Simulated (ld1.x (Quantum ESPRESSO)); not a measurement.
# Promethium: generating and testing an ultrasoft potential

Do these settings give a usable potential? It is generated, then checked for transferability, scattering, ghosts and hardness.

The numbers are computed with ld1.x (Quantum ESPRESSO) 7.5 (PBEsol, scalar-relativistic, spin-unpolarised reference atom).

### 1 The design

Typed settings, in words:

```json
{"element": "promethium (Pm, Z = 61)", "type": "ultrasoft", "frozen core": "[Kr] 4d10", "valence charge": "15", "reference configuration": "4f5 5s2 5p6 5d0 6s1 6p1", "partial waves": "5s (bound): rcut 1.95, rcutus 2.40 bohr; 6s (bound): rcut 1.95, rcutus 2.40 bohr; 5p (bound): rcut 2.20, rcutus 2.55 bohr; 6p (bound): rcut 2.20, rcutus 2.55 bohr; 5d (bound, empty): rcut 1.85, rcutus 2.55 bohr; 5d channel at 0.15 Ry: rcut 1.85, rcutus 2.55 bohr; 4f (bound): rcut 1.40, rcutus 1.50 bohr; 4f channel at 1.3 Ry: rcut 1.40, rcutus 1.50 bohr", "local potential": "all-electron potential smoothed inside 2.35 bohr (lloc = -1)", "core correction": "Bessel-smoothed model core inside 1.05 bohr", "augmentation charge": "PSQ, radius 1.45 bohr"}
```

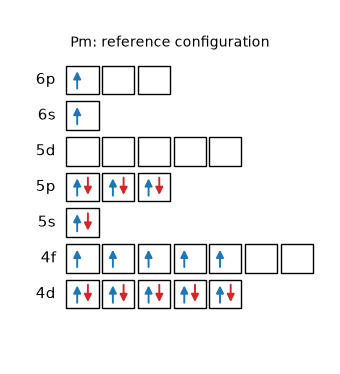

The outer shells as boxes. The arrows follow Hund's rule for the drawing; the calculation itself is spin-unpolarised.

An earlier all-electron run gives the scale for the radii.

All-electron outer shells of the reference configuration (PBEsol, scalar-relativistic, ld1.x):

```json
{"shell": "4p", "level (eV)": "-237.64", "outermost node (bohr)": "0.31", "outermost maximum (bohr)": "0.58"}
{"shell": "4d", "level (eV)": "-123.88", "outermost node (bohr)": "0.29", "outermost maximum (bohr)": "0.60"}
{"shell": "5s", "level (eV)": "-43.19", "outermost node (bohr)": "0.70", "outermost maximum (bohr)": "1.29"}
{"shell": "5p", "level (eV)": "-23.95", "outermost node (bohr)": "0.75", "outermost maximum (bohr)": "1.46"}
{"shell": "6s", "level (eV)": "-4.24", "outermost node (bohr)": "1.73", "outermost maximum (bohr)": "3.68"}
{"shell": "4f", "level (eV)": "-3.42", "outermost node (bohr)": "–", "outermost maximum (bohr)": "0.64"}
{"shell": "5d", "level (eV)": "-2.76", "outermost node (bohr)": "0.86", "outermost maximum (bohr)": "2.15"}
{"shell": "6p", "level (eV)": "-1.78", "outermost node (bohr)": "2.08", "outermost maximum (bohr)": "4.96"}
```

### 2 The generation run

File Pm.in:

```
 &input
   title='Pm', zed=61., rel=1, dft='PBESOL', iswitch=3,
   config='[Xe] 4f5 5d0 6s1 6p1',
   nld=4, rlderiv=2.75, eminld=-5.0, emaxld=5.0, deld=0.02
 /
 &inputp
   pseudotype=3, tm=.true., lloc=-1, rcloc=2.35,
   nlcc=.true., new_core_ps=.true., rcore=1.05,
   which_augfun='PSQ', rmatch_augfun=1.45,
   file_pseudopw='Pm.UPF', file_wfcaegen='ae.wfc', file_wfcncgen='nc.wfc', file_beta='beta', file_chi='chi', file_wfcusgen='us.wfc'
 /
8
5S  1  0   2.00   0.00  1.95  2.40  0.0
6S  2  0   1.00   0.00  1.95  2.40  0.0
5P  2  1   6.00   0.00  2.20  2.55  0.0
6P  3  1   1.00   0.00  2.20  2.55  0.0
5D  3  2   0.00   0.00  1.85  2.55  0.0
5D  3  2   0.00   0.15  1.85  2.55  0.0
4F  4  3   5.00   0.00  1.40  1.50  0.0
4F  4  3   0.00   1.30  1.40  1.50  0.0
 &test
   configts(1)='4f5 5s2 5p6 5d0 6s1 6p1'
 /
```

On the command line:

```
ld1.x < Pm.in > Pm.out
```

Output in Pm.out (without the banner and most projector matrices):

```text
     Program LD1 v.7.5
     --------------------------- All-electron run ----------------------------

     Pm
     scalar relativistic calculation

     atomic number is 61.00
     dft =PBESOL   lsd =0 sic =0 latt =0  beta=0.20 tr2=1.0E-14
     Exchange-correlation= PBESOL
                           (   1   4  10   8   0   0   0)
     mesh =1259 r(mesh) = 100.89962 a.u. xmin = -7.00 dx = 0.01250
     1 Ry =  13.60569312 eV, c = 137.03599908

     n l     nl                  e(Ry)          e(Ha)          e(eV)
     1 0     1S 1( 2.00)     -3307.8892     -1653.9446    -45006.1258
     2 0     2S 1( 2.00)      -537.9180      -268.9590     -7318.7477
     2 1     2P 1( 6.00)      -480.4357      -240.2178     -6536.6603
     3 0     3S 1( 2.00)      -117.3543       -58.6772     -1596.6873
     3 1     3P 1( 6.00)       -99.3080       -49.6540     -1351.1544
     4 0     4S 1( 2.00)       -23.3883       -11.6941      -318.2134
     4 1     4P 1( 6.00)       -17.4661        -8.7331      -237.6387
     3 2     3D 1(10.00)       -74.5649       -37.2825     -1014.5077
     5 0     5S 1( 2.00)        -3.1742        -1.5871       -43.1867
     5 1     5P 1( 6.00)        -1.7606        -0.8803       -23.9541
     4 2     4D 1(10.00)        -9.1048        -4.5524      -123.8777
     4 3     4F 1( 5.00)        -0.2516        -0.1258        -3.4234
     5 2     5D 1( 0.00)        -0.2025        -0.1013        -2.7553
     6 0     6S 1( 1.00)        -0.3115        -0.1557        -4.2379
     6 1     6P 1( 1.00)        -0.1309        -0.0655        -1.7813

     final scf error:  2.0E-15 reached in  30 iterations

     Etot =  -20033.766071 Ry,  -10016.883036 Ha, -272573.273264 eV

     Ekin =   21367.824049 Ry,   10683.912025 Ha,  290724.056723 eV
     Encl =  -48715.863723 Ry,  -24357.931862 Ha, -662813.092042 eV
     Eh   =    7764.226524 Ry,    3882.113262 Ha,  105637.683422 eV
     Exc  =    -449.952921 Ry,    -224.976461 Ha,   -6121.921368 eV

     normalization and overlap integrals

     s(1S/1S) =  1.000000  <r> =   0.0232  <r2> =    0.0007  r(max) =   0.0148
     s(2S/2S) =  1.000000  <r> =   0.0990  <r2> =    0.0116  r(max) =   0.0843
     s(2P/2P) =  1.000000  <r> =   0.0871  <r2> =    0.0093  r(max) =   0.0673
     s(3S/3S) =  1.000000  <r> =   0.2606  <r2> =    0.0776  r(max) =   0.2379
     s(3P/3P) =  1.000000  <r> =   0.2589  <r2> =    0.0777  r(max) =   0.2350
     s(4S/4S) =  1.000000  <r> =   0.5930  <r2> =    0.3969  r(max) =   0.5497
     s(4P/4P) =  1.000000  <r> =   0.6280  <r2> =    0.4486  r(max) =   0.5779
     s(3D/3D) =  1.000000  <r> =   0.2363  <r2> =    0.0657  r(max) =   0.1924
     s(5S/5S) =  1.000000  <r> =   1.4395  <r2> =    2.3317  r(max) =   1.2861
     s(5P/5P) =  1.000000  <r> =   1.6897  <r2> =    3.2457  r(max) =   1.4574
     s(4D/4D) =  1.000000  <r> =   0.6885  <r2> =    0.5504  r(max) =   0.6000
     s(4F/4F) =  1.000000  <r> =   1.0586  <r2> =    1.5745  r(max) =   0.6387
     s(5D/5D) =  1.000000  <r> =   3.1227  <r2> =   12.0528  r(max) =   2.1471
     s(6S/6S) =  1.000000  <r> =   4.2877  <r2> =   20.8393  r(max) =   3.6753
     s(6P/6P) =  1.000000  <r> =   5.8042  <r2> =   38.3516  r(max) =   4.9611

     ------------------------ End of All-electron run ------------------------

     --------------------- Generating US pseudopotential ---------------------

      Generating local potential from pseudized AE potential:
      Matching radius rcloc =   2.3500

      Local pseudo, rcloc= 2.373 Estimated cut-off energy=     4.43 Ry

      Computing core charge for nlcc:

       r > 1.05 : true rho core
      Core charge pseudized with two Bessel functions
      Integrated core pseudo-charge :  19.99
      Wfc-us  5S rcutus= 2.373  Estimated cut-off energy=     9.87 Ry
      Wfc-us  6S rcutus= 2.373  Estimated cut-off energy=    19.96 Ry
      Wfc-us  5P rcutus= 2.558  Estimated cut-off energy=    12.96 Ry
      Wfc-us  6P rcutus= 2.558  Estimated cut-off energy=    23.64 Ry
      Wfc-us  5D rcutus= 2.558  Estimated cut-off energy=    17.21 Ry
      Wfc-us  5D rcutus= 2.558  Estimated cut-off energy=    18.16 Ry
      Wfc-us  4F rcutus= 1.513  Estimated cut-off energy=    69.10 Ry
      Wfc-us  4F rcutus= 1.513  Estimated cut-off energy=   111.11 Ry

     Q pseudized with Bessel functions
     Expected ecutrho=     290.3219 due to l1=  3   l2=  3

     ------------------- End of pseudopotential generation -------------------

     [... the all-electron block is printed once more ...]


     Computing logarithmic derivative in   2.73983
     Computing logarithmic derivative in   2.73983
     Computing the partial wave expansion
     R is outside the sphere for l=    0 j= 0.00
     R is outside the sphere for l=    0 j= 0.00
     R is outside the sphere for l=    1 j= 0.00
     R is outside the sphere for l=    1 j= 0.00
     R is outside the sphere for l=    2 j= 0.00
     R is outside the sphere for l=    2 j= 0.00
     R is outside the sphere for l=    3 j= 0.00
     R is outside the sphere for l=    3 j= 0.00

     ---------------------- Testing the pseudopotential ----------------------

     Pm
     scalar relativistic calculation

     atomic number is 61.00   valence charge is 15.00
     dft =PBESOL   lsd =0 sic =0 latt =0  beta=0.20 tr2=1.0E-14
     mesh =1259 r(mesh) = 100.89962 xmin = -7.00 dx = 0.01250

     n l     nl             e AE (Ry)        e PS (Ry)    De AE-PS (Ry)
     4 3     4F   1( 5.00)       -0.25162       -0.25159       -0.00003
     1 0     5S   1( 2.00)       -3.17417       -3.17415       -0.00002
     2 1     5P   1( 6.00)       -1.76060       -1.76058       -0.00002
     3 2     5D   1( 0.00)       -0.20251       -0.20250       -0.00001
     2 0     6S   1( 1.00)       -0.31148       -0.31148       -0.00000
     3 1     6P   1( 1.00)       -0.13092       -0.13092       -0.00000

     eps = 4.5E-15  iter =  6

     Etot =  -20033.766071 Ry,  -10016.883036 Ha, -272573.273264 eV
     Etotps =  -194.742809 Ry,     -97.371405 Ha,   -2649.610901 eV

     Ekin =      42.749124 Ry,      21.374562 Ha,     581.631464 eV
     Encl =    -281.043525 Ry,    -140.521762 Ha,   -3823.791953 eV
     Ehrt =     121.267254 Ry,      60.633627 Ha,    1649.925050 eV
     Ecxc =     -81.721138 Ry,     -40.860569 Ha,   -1111.872720 eV
     (Ecc =     -57.874962 Ry,     -28.937481 Ha,    -787.428967 eV)
     Epseu=       4.005475 Ry,       2.002737 Ha,      54.497258 eV

     ---------------------- End of pseudopotential test ----------------------
```

It took 3 s on 1 thread of Neoverse-V1, shared host. (Generation and the later configuration tests together.)

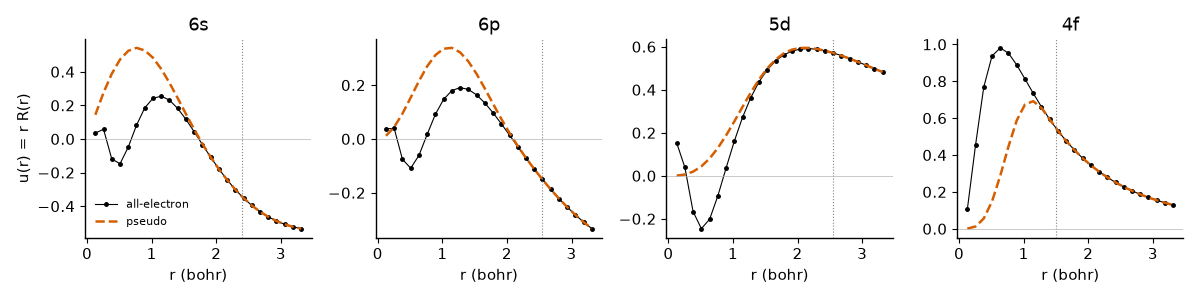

All-electron and pseudo partial waves (6s, 6p, 5d, 4f), with the matching radii dotted. The curves join 26 sampled radii, too few to resolve the innermost nodes.

### 3 Configuration tests

File Pm.test.in:

```
 &input
   title='Pm', zed=61., rel=1, dft='PBESOL', iswitch=2,
   config='[Xe] 4f5 5d0 6s1 6p1'
 /
 &test
   file_pseudo='Pm.UPF', nconf=8,
   configts(1)='4f5 5s2 5p6 5d0 6s1 6p1',
   configts(2)='4f5 5s2 5p6 5d0 6s2 6p0',
   configts(3)='4f5 5s2 5p6 5d0 6s1 6p0',
   configts(4)='4f5 5s2 5p6 5d0 6s0 6p0',
   configts(5)='4f6 5s2 5p6 5d0 6s0 6p0',
   configts(6)='4f5 5s2 5p6 5d1 6s1 6p0',
   configts(7)='4f5 5s2 5p6 5d0 6s0 6p1',
   configts(8)='4f5 5s2 5p6 5d0.5 6s1.5 6p0'
 /
```

On the command line:

```
ld1.x < Pm.test.in > Pm.test.out
```

Pm.test.out, the pseudopotential blocks:

```text
     ---------------------- Testing the pseudopotential ----------------------

     Pm
     scalar relativistic calculation

     atomic number is 61.00   valence charge is 15.00
     dft =PBESOL   lsd =0 sic =0 latt =0  beta=0.20 tr2=1.0E-14
     mesh =1259 r(mesh) = 100.89962 xmin = -7.00 dx = 0.01250

     n l     nl             e AE (Ry)        e PS (Ry)    De AE-PS (Ry)
     4 3     4F   1( 5.00)       -0.25162       -0.25159       -0.00003
     1 0     5S   1( 2.00)       -3.17417       -3.17415       -0.00002
     2 1     5P   1( 6.00)       -1.76060       -1.76058       -0.00002
     3 2     5D   1( 0.00)       -0.20251       -0.20250       -0.00001
     2 0     6S   1( 1.00)       -0.31148       -0.31148       -0.00000
     3 1     6P   1( 1.00)       -0.13092       -0.13092       -0.00000

     eps = 1.9E-15  iter =  6

     Etot =  -20033.766071 Ry,  -10016.883036 Ha, -272573.273264 eV
     Etotps =  -194.742809 Ry,     -97.371405 Ha,   -2649.610902 eV

     Ekin =      42.749124 Ry,      21.374562 Ha,     581.631462 eV
     Encl =    -281.043525 Ry,    -140.521762 Ha,   -3823.791952 eV
     Ehrt =     121.267254 Ry,      60.633627 Ha,    1649.925049 eV
     Ecxc =     -81.721138 Ry,     -40.860569 Ha,   -1111.872719 eV
     (Ecc =     -57.874962 Ry,     -28.937481 Ha,    -787.428967 eV)
     Epseu=       4.005475 Ry,       2.002737 Ha,      54.497259 eV

     ---------------------- End of pseudopotential test ----------------------

     ---------------------- Testing the pseudopotential ----------------------

     Pm
     [...]
     n l     nl             e AE (Ry)        e PS (Ry)    De AE-PS (Ry)
     4 3     4F   1( 5.00)       -0.16088       -0.16171        0.00083
     1 0     5S   1( 2.00)       -3.07958       -3.07870       -0.00088
     2 1     5P   1( 6.00)       -1.66715       -1.66654       -0.00061
     3 2     5D   1( 0.00)       -0.13369       -0.13364       -0.00005
     2 0     6S   1( 2.00)       -0.26167       -0.26164       -0.00003
     3 1     6P   1( 0.00)       -0.08849       -0.08850        0.00001

     eps = 5.0E-15  iter = 10

     Etot =  -20033.942866 Ry,  -10016.971433 Ha, -272575.678672 eV
     Etotps =  -194.919656 Ry,     -97.459828 Ha,   -2652.017022 eV
     dEtot_ae =      -0.176794 Ry
     dEtot_ps =      -0.176847 Ry,   Delta E=       0.000052 Ry

     [...]
     ---------------------- End of pseudopotential test ----------------------

     ---------------------- Testing the pseudopotential ----------------------

     Pm
     [...]
     n l     nl             e AE (Ry)        e PS (Ry)    De AE-PS (Ry)
     4 3     4F   1( 5.00)       -0.60282       -0.60232       -0.00050
     1 0     5S   1( 2.00)       -3.52678       -3.52708        0.00030
     2 1     5P   1( 6.00)       -2.11321       -2.11344        0.00023
     3 2     5D   1( 0.00)       -0.53494       -0.53495        0.00001
     2 0     6S   1( 1.00)       -0.61061       -0.61061       -0.00000
     3 1     6P   1( 0.00)       -0.38535       -0.38535       -0.00000

     eps = 1.4E-15  iter =  8

     Etot =  -20033.509903 Ry,  -10016.754951 Ha, -272569.787911 eV
     Etotps =  -194.486540 Ry,     -97.243270 Ha,   -2646.124183 eV
     dEtot_ae =       0.256169 Ry
     dEtot_ps =       0.256269 Ry,   Delta E=      -0.000100 Ry

     [...]
     ---------------------- End of pseudopotential test ----------------------

     ---------------------- Testing the pseudopotential ----------------------

     Pm
     [...]
     n l     nl             e AE (Ry)        e PS (Ry)    De AE-PS (Ry)
     4 3     4F   1( 5.00)       -1.11842       -1.11622       -0.00219
     1 0     5S   1( 2.00)       -4.04851       -4.05007        0.00157
     2 1     5P   1( 6.00)       -2.63052       -2.63163        0.00111
     3 2     5D   1( 0.00)       -0.99548       -0.99553        0.00004
     2 0     6S   1( 0.00)       -0.98657       -0.98667        0.00009
     3 1     6P   1( 0.00)       -0.70339       -0.70346        0.00008

     eps = 3.8E-15  iter = 10

     Etot =  -20032.713119 Ry,  -10016.356560 Ha, -272558.947124 eV
     Etotps =  -193.689454 Ry,     -96.844727 Ha,   -2635.279271 eV
     dEtot_ae =       1.052952 Ry
     dEtot_ps =       1.053355 Ry,   Delta E=      -0.000404 Ry

     [...]
     ---------------------- End of pseudopotential test ----------------------
```

4 tests gave no usable energy difference (4f6 5s2 5p6 5d0 6s0 6p0; 4f5 5s2 5p6 5d1 6s1 6p0; 4f5 5s2 5p6 5d0 6s0 6p1; 4f5 5s2 5p6 5d0.5 6s1.5 6p0); the test run stopped with "negative rho".

Excitation and ionisation energies from 4f5 5s2 5p6 5d0 6s1 6p1, with the error of the potential. The frozen-core shift comes from a second all-electron run, not shown, with the core orbitals held at their reference shape; it is that run's ΔE less the relaxed one.

| valence configuration | charge | ΔE all-electron (eV) | error AE − PS (meV) | frozen-core shift (meV) |
| --- | --- | --- | --- | --- |
| 4f5 5s2 5p6 5d0 6s2 6p0 | 0 | -2.405 | +0.7 | -1.1 |
| 4f5 5s2 5p6 5d0 6s1 6p0 | +1 | 3.485 | -1.4 | +1.5 |
| 4f5 5s2 5p6 5d0 6s0 6p0 | +2 | 14.326 | -5.5 | +5.5 |

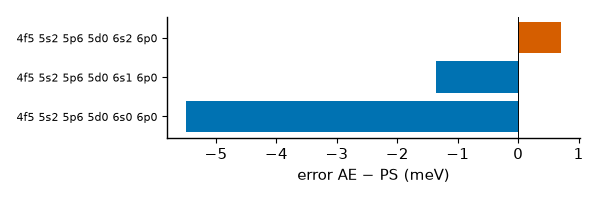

Error of the potential in each test configuration.

### 4 Scattering by logarithmic derivatives

Taken from the files of the generation run. The phase is arctan(r·u′/u) with u = r·R, unwrapped, with energies in Ry. A pole is an energy at which the radial function vanishes at the test radius. The pseudo phase is shifted by a multiple of π to meet the all-electron one at the reference energy. Levels narrower than the energy grid can be missing from the poles. Left out: p, where the overlap operator is not positive , so their phases aren't trusted. The last column is the largest difference on the grid between −1 and +1 Ry.

```tsv
channel	radius (bohr)	reference (Ry)	poles AE	poles PS	window around the reference with phases within 0.05 rad (Ry)	largest difference near zero (rad)
s	2.74	-0.31	-3.03, 3.77	-3.03, 3.90	the whole range	0.005
d	2.74	-0.20	0.97	0.97	below 2.6	0.001
f	2.74	-0.25	-0.18, 4.01	-0.18, 4.04	the whole range	0.000
```

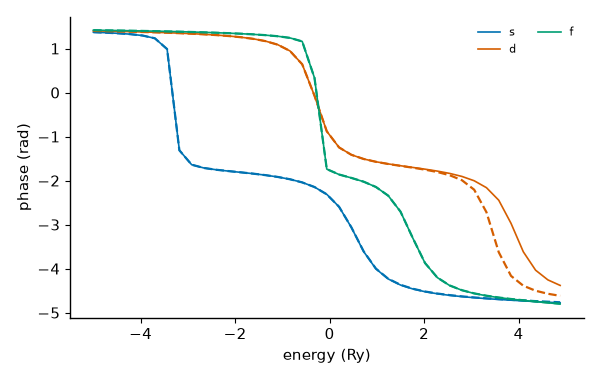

All-electron (solid) and pseudo (dashed) phases against energy.

### 5 Cutoff and ghost test in a Bessel basis

This step uses the generator's waves and projectors in a separate script. Basis: spherical Bessel functions vanishing at 20 bohr, q² up to the cutoff; potential fixed at the reference.

No cutoffs are read. The overlap operator is not positive in p (lowest eigenvalue -0.190), so the test is not defined there. The ghost test is not conclusive.

### 6 What came out

| quantity | value |
| --- | --- |
| cutoffs | not determined |
| bound ghosts | not determined |
| largest test error (AE − PS) | -5.5 meV, for 4f5 5s2 5p6 5d0 6s0 6p0 (4 tests unsolved) |
| largest phase difference near zero energy, channels read | 0.005 rad |
| lowest eigenvalue of the overlap (Bessel basis) | -0.190 (p) |
| density cutoff estimated by the generator | 290 Ry |

The overlap operator is not positive definite in p, so a plane-wave run would break down once the basis is large enough. The worst unpolarised test, 4f5 5s2 5p6 5d0 6s0 6p0, is off by 5.5 meV on 14.3 eV; by total energies transferability rates as good where solved. Freezing the core accounts for most of it. The test run broke off, so later configurations gave nothing; the verdict rests on few tests. No cutoffs are read. Ghosts could not be judged. Near zero energy the phases of the channels with partial waves that could be evaluated agree within 0.005 rad.
